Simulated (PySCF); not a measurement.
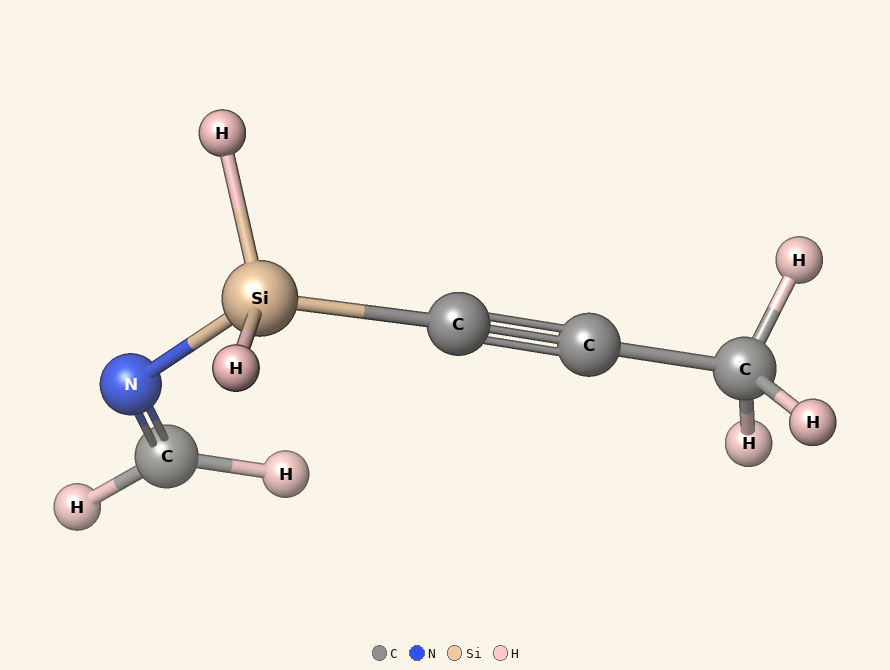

Orthographic view. Depth is shown by fading: the farther an atom, the more it takes the colour of the background. The geometry was computed by an optimisation with PBE0-D3(BJ)/def2-SVP. No frequency run is at hand to confirm it as a minimum.

Write the InChI string.

Answer. InChI=1S/C4H7NSi/c1-3-4-6-5-2/h2,6H2,1H3

The PBE0-D3(BJ)/def2-SVP geometry optimisation behind this (13 atoms in its input) took 39 s of wall time on one thread of Arm Neoverse V2, with a peak memory of 0.51 GiB. The host was shared with other jobs.
